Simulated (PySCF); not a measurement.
```xyz
7
charge 0, multiplicity 1
C     0.9467    0.3445   -0.5712
N     0.8143   -0.3458    0.5452
C    -0.4282   -0.2814    0.8392
O    -1.0834    0.4250   -0.1097
N    -0.1810    0.8055   -1.0298
H     1.9002    0.5436   -1.0369
H    -1.0007   -0.6234    1.6805
```

Geometry: a frame of a GFN2-xTB molecular-dynamics simulation, not a minimum.

Work out the structure from the coordinates.

The molecule is C₂H₂N₂O. SMILES: `c1ncon1`. Independent rings (smallest set): 1 of 5 members, 1 of them aromatic. Coordination: 2 C trigonal planar; 2 N bent; 1 O bent.

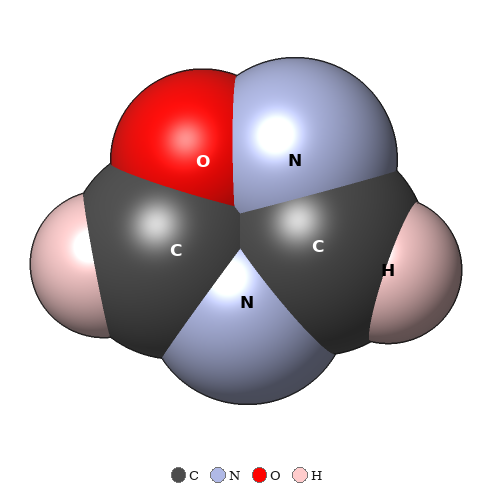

Time and hardware: the PBE0/pcSseg-1 NMR shielding run behind this (7 atoms in its input) needed 11 s on one thread (processor not recorded).
